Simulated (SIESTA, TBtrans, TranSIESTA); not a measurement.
# Green-function transport: Sn chain with one H atom in line, part 5 of 5

Aim: the current through Sn chain with one H atom in line as the bias grows, with the potential solved under bias. The current runs along the third cell vector; the first and last atoms are layers of the leads.

SIESTA 5.4.2, TranSIESTA 5.4.2 and TBtrans 5.4.2; PBE, numerical atomic orbitals (SZP), PseudoDojo norm-conserving files converted to PSML; Green functions with half-infinite leads (the session's first sound run).

So far, transmission at the Fermi level: step 4 (transmission at zero bias) 2.85; step 12 (bias 1 V) 2.30; step 15 (case bias reversed, bias -0.2 V) 2.84; step 16 (case bias reversed, bias -0.4 V) 2.82; step 18 (case bias reversed, bias -0.6 V) 2.77.

### Step 19. Comparing the runs (continued)

The runs together. Table of transmission by energy, zero at the mean Fermi level:

```csv
energy (eV),-0.6,-0.4 = 0.4,0.2,0.8,1
-2.000,0.773,0.784,0.790,0.754,0.730
-1.500,0.867,0.867,0.868,0.868,0.876
-1.000,0.908,0.907,0.906,0.912,0.923
-0.675,0.926,0.925,2.91,0.929,0.939
-0.500,1.95,2.76,2.84,0.938,0.946
-0.200,2.79,2.84,2.86,2.63,2.07
0.000,2.77,2.82,2.84,2.62,2.30
0.500,2.73,2.76,2.77,2.70,2.70
0.875,2.73,2.72,2.71,2.76,2.84
1.000,2.71,2.70,2.69,2.75,2.83
1.500,2.62,2.62,2.62,2.64,2.65
2.000,2.53,2.53,2.53,2.52,2.44
```

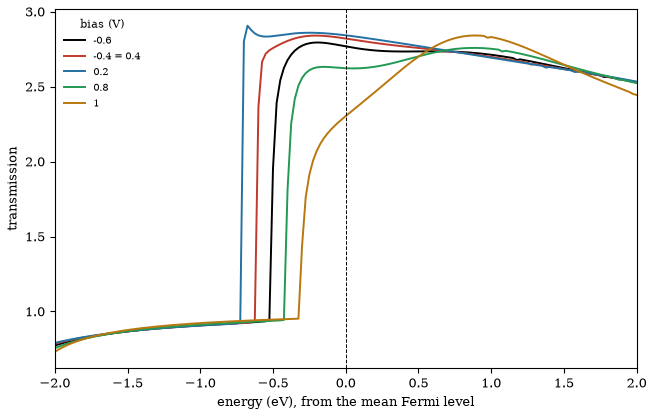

Transmission, plotted against energy.

### Step 20. Current against voltage, case bias reversed

This step: PBE, numerical atomic orbitals (SZP), PseudoDojo norm-conserving files converted to PSML; open system by non-equilibrium Green functions (SIESTA post-processed).

Table of current through one cell, both spins by bias:

```csv
bias (V),self-consistent (μA),from the zero-bias transmission (μA)
0.000,0,0
-0.200,-44.0,-44.1
-0.400,-87.4,-88.2
-0.600,-129,-132
```

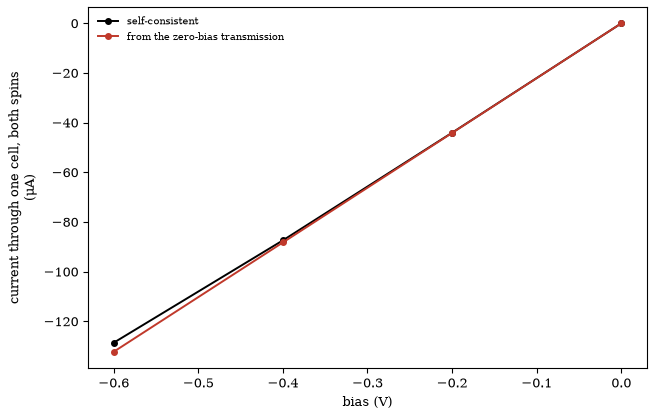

Current through one cell, both spins, plotted against bias.

### Step 21. The electrode run with other settings

This step: PBE, numerical atomic orbitals (SZP), PseudoDojo norm-conserving files converted to PSML; periodic bulk run (SIESTA 5.4.2).

System of this step: principal layer of the lead. The cell holds 3 atoms: 3 Sn. Its edges and angles: a = 9.000 Å, b = 9.000 Å, c = 8.250 Å, α = 90.0°, β = 90.0°, γ = 90.0°. Vacuum lies along a and b. The structure's axis is c.

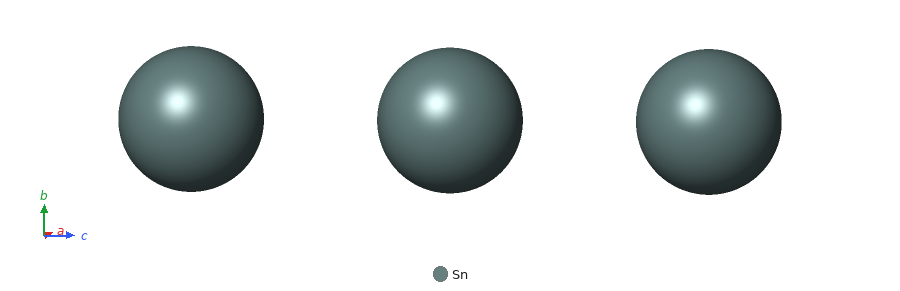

The cell of this step (tin teal).

The input, ELEC.fdf:

```
SystemLabel ELEC
NumberOfAtoms 3
NumberOfSpecies 2
%block ChemicalSpeciesLabel
  1 50 Sn
  2 1 H
%endblock ChemicalSpeciesLabel
LatticeConstant 1.0 Ang
%block LatticeVectors
  9.000000 0.000000 0.000000
  0.000000 9.000000 0.000000
  0.000000 0.000000 8.250000
%endblock LatticeVectors
AtomicCoordinatesFormat Ang
%block AtomicCoordinatesAndAtomicSpecies
  4.500000 4.500000 1.375000 1
  4.500000 4.500000 4.125000 1
  4.500000 4.500000 6.875000 1
%endblock AtomicCoordinatesAndAtomicSpecies
XC.Functional GGA
XC.Authors PBE
PAO.BasisSize SZP
PAO.EnergyShift 0.01 Ry
PAO.SplitNorm 0.15
Mesh.Cutoff 250 Ry
ElectronicTemperature 300 K
Spin non-polarized
MaxSCFIterations 75
SCF.MustConverge true
SCF.DM.Tolerance 0.0001
SCF.H.Tolerance 0.001 eV
SCF.Mixer.Method Pulay
SCF.Mixer.Weight 0.1
SCF.Mixer.History 10
WriteMullikenPop 1
%block kgrid.MonkhorstPack
  1 0 0 0.0
  0 1 0 0.0
  0 0 38 0.0
%endblock kgrid.MonkhorstPack
Diag.ParallelOverK true
TS.HS.Save true
TS.DE.Save true
```

Started as:

```console
$ OMP_NUM_THREADS=1 mpirun -n 2 siesta ELEC.fdf > main.v0.lead.out
```

What it wrote:

```text
[citations, the echo of the input, basis dumps, timers and the abort block are left out]
Parallelisations: MPI
NetCDF support
NetCDF-4 support
Lua support
DFT-D3 support

Runtime information:

                           ***********************
                           *  WELCOME TO SIESTA  *
                           ***********************

 NOTE: Siesta V5 introduces some new defaults for basis-set generation
 NOTE: which might lead to slightly different numerical results.
 NOTE: Please see the manual for full details and compatibility measures.

reinit: Reading from file ELEC.fdf

reinit: -----------------------------------------------------------------------
reinit: System Name:
reinit: -----------------------------------------------------------------------
reinit: System Label: ELEC
reinit: -----------------------------------------------------------------------

initatom: Reading input for the pseudopotentials and atomic orbitals ----------
Species number:   1 Atomic number:   50 Label: Sn
Species number:   2 Atomic number:    1 Label: H

Ground state valence configuration (from tables):   5s02  5p02  5d00  4f00
Ground state valence configuration (from tables):   1s01  2p00  3d00  4f00

---- Processing specs for species: Sn
pseudo_read: ERROR: Pseudopotential file not found: Sn.{vps,psf,psml}

Stopping Program from Node:    0
Stopping Program from Node:    0
```

Wall time 0.51 s (2 MPI ranks of Arm Neoverse V2, shared host); peak memory 0.21 GiB.

The program refused the input before any cycle.

The fault put into the input: a pseudopotential set that isn't there (pseudo = "dojo-sr-scan-0.4").

The files named were not found; the set has to be one that is installed.

### Step 22. What came out

| Item | Value |
| --- | --- |
| conductance, first run | 2.85 G₀ |
| current at 1 V, first run | 161 μA |
| current at -0.6 V, bias reversed | -129 μA |

The junction conducts 2.85 G0 at zero bias and carries 161 μA at 1 V. At ±0.6 V the two polarities carry the same current, as the symmetry of the junction demands. The junction passes 95 % of what the lead's channels allow, close to ballistic. At 1 V the self-consistent current is 0.73 times what the zero-bias transmission gives. The geometry stands as built, unrelaxed; at zero bias the first case bears forces up to 3.8 eV/Å on atoms away from the electrode layers. The leads are evenly spaced chains of single atoms, an idealisation: real ones can dimerise or buckle, and some carry moments. Of the session's 25 records, 6 are not shown: repeated electrode runs and relaxations, cycles of the same form as earlier ones, some side tests of settings, or summaries that rest on unsound runs.

[Logs are printed without paths, hosts, clocks, repeated set-up lines and the standing remarks that a program may print on its own settings, such as how far it seeks lower states.]

[Hosts, paths, dates, database ids (printed as entryN), source tags and the programs' standing remarks are cut or masked in the printed files.]

[The hand estimate by Mott's formula is printed only where it lies within 25 % of the full integral.]
